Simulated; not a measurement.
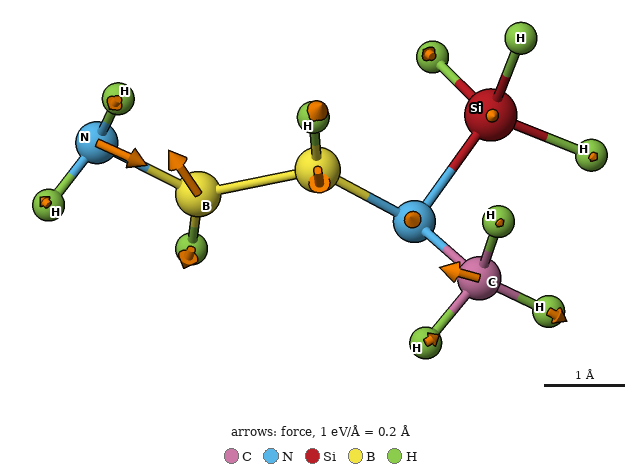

Starting geometry of CH10B2N2Si with the computed forces as orange arrows. A ball-and-stick model, seen from a free direction.

The run was meant to prepare an end point of a later path (inversion) calculation, from a guessed geometry; whether the relaxed structure still is that end point isn't judged here.

Computed with RKS PBE/def2-SVP.

Input file:
```yaml
crystal:
  periodic: [false, false, false]
  atoms:
    - { symbol: C, position_ang: [0.4769, -1.9827, 0.8246] }
    - { symbol: "N", position_ang: [0.319, -0.8905, -0.2065] }
    - { symbol: Si, position_ang: [1.9366, -0.3345, -0.6938] }
    - { symbol: B, position_ang: [-0.3498, 0.3297, 0.3626] }
    - { symbol: B, position_ang: [-1.6821, 0.9793, -0.4982] }
    - { symbol: "N", position_ang: [-2.4011, 2.2314, 0.0571] }
    - { symbol: H, position_ang: [0.988, -2.817, 0.3984] }
    - { symbol: H, position_ang: [1.0106, -1.5685, 1.7134] }
    - { symbol: H, position_ang: [-0.5812, -2.2686, 1.1534] }
    - { symbol: H, position_ang: [2.7257, -1.4662, -1.2166] }
    - { symbol: H, position_ang: [1.8524, 0.72, -1.6777] }
    - { symbol: H, position_ang: [2.7014, 0.1956, 0.5128] }
    - { symbol: H, position_ang: [-0.0988, 0.8701, 1.3433] }
    - { symbol: H, position_ang: [-2.0641, 0.4964, -1.4732] }
    - { symbol: H, position_ang: [-3.37462, 1.93412, 0.24433] }
    - { symbol: H, position_ang: [-1.94063, 2.49704, 0.9778] }
basis:
  gaussian: { orbitals: def2-SVP }
hamiltonian:
  xc: pbe
relax:
  f_tol: 0.015
  max_steps: 40
```

Run as
```bash
dft run input.yaml --threads 2 --pin off --max-ram 3072MiB --backend cpu --events-out ev --progress --plain --runs-dir out
```

**What follows when this structure is relaxed?**

It isn't relaxed: the largest force vector, on B5, is 3.78 eV/Å. The final displacements have little in common with the starting forces (cosine between the two patterns 0.04). After 29 accepted moves (31 points after the start) the energy has fallen by 58.2 kcal/mol. Largest force component: 3.4 eV/Å at the start, 0.013 eV/Å at the end. The line search rejected the trial steps at points 13, 23 of the run, counted from 0. The forces were under the threshold at step 28 (counted from 0), but the run went on from there. The atom that moves furthest after the best rigid fit is H13 (2.50 Å). By element the largest moves are H 2.50 Å, B 0.93 Å, N 0.58 Å, C 0.46 Å, Si 0.46 Å. Some distances before and after: B5–N6 1.547 → 1.404 Å, B4–H13 1.148 → 1.232 Å, N2–B4 1.503 → 1.421 Å, Si3–H11 1.445 → 1.498 Å. Bond angles that change, for instance: B5–N6–H15 105.6° → 123.3°, Si3–N2–B4 104.7° → 121.4°, B5–N6–H16 108.2° → 123.9°. Among other motions, groups turn about B4–B5 by about 80°.

Timing: the PBE/def2-SVP relaxation behind this (16 atoms in its input) took 1.9 min (wall time) on 2 threads of Arm Neoverse V1, with a peak memory of 0.18 GiB. The host was shared, and the program was a development build.
